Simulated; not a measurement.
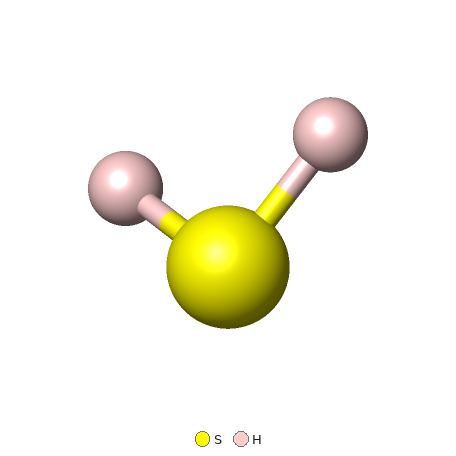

Source: calculation with the program.

Question: What is the molecular formula?

Answer: H2S, 3 atoms: 2 hydrogen and 1 sulfur.

Question: How many bonds of each kind are drawn?

Answer: 2 S–H. Sticks follow a distance rule.

Question: Give the symmetry (Schoenflies symbol).

Answer: C2v.

Cost: the PBE0-D4/def2-TZVP relaxation behind this (3 atoms in its input) took 1.5 s of wall time on 4 threads of Intel Xeon at 2.5 GHz. The host was shared with other jobs. The program was a development build.
